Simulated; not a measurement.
## Swapping H for F on Si: the dipole moment

Gas-phase molecules. On one Si centre that keeps CH3, n of the H ligands are replaced by F. The dipole moment y in D at wB97M-V/def2-TZVPP. Shapes: PBE0-D4/def2-TZVP. Programs: an electronic-structure code.

| molecule | n | y (D) |
| --- | --- | --- |
| SiH3(CH3) | 0 | 0.81 |
| SiH2(CH3)F | 1 | 1.70 |
| SiH(CH3)F2 | 2 | ? |
| Si(CH3)F3 | 3 | 2.35 |

Q: Fit y = c + s·n to the known rows and predict SiH(CH3)F2.

A: 
1. Means of the 3 rows: n = 1.33333, y = 1.620.
2. Σ(Δn)² = 4.6667, Σ(Δn·Δy) = 2.27, so the slope is 2.27/4.6667 = 0.48643.
3. Intercept: 1.620 − (0.48643) × 1.33333 = 0.971. The largest residual of the fit is 0.24.
4. SiH(CH3)F2: 0.971 + (0.48643) × 2 = 1.94 D.

The run gave 2.10 D, so the prediction is off by -0.16 D, within the largest residual. The step per swap drifts from +0.89 to +0.25 D. Other levels give for SiH(CH3)F2: PBE-D4/def2-TZVPP 2.04; r2SCAN-D4/def2-TZVPP 2.09; B3LYP-D4/def2-TZVPP 2.12 D.

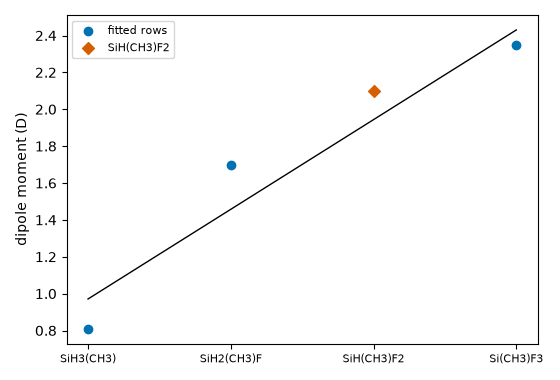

The fitted line, with the withheld member.

Time and hardware: 16 timed runs behind this (inputs of 8 atoms) needed 0.75 to 10 s of wall time each (median 2.7 s), on 2 to 4 threads of AMD EPYC 7R13 or Arm Neoverse V2 (where recorded). Some hosts were shared with other jobs. The program was a development build.
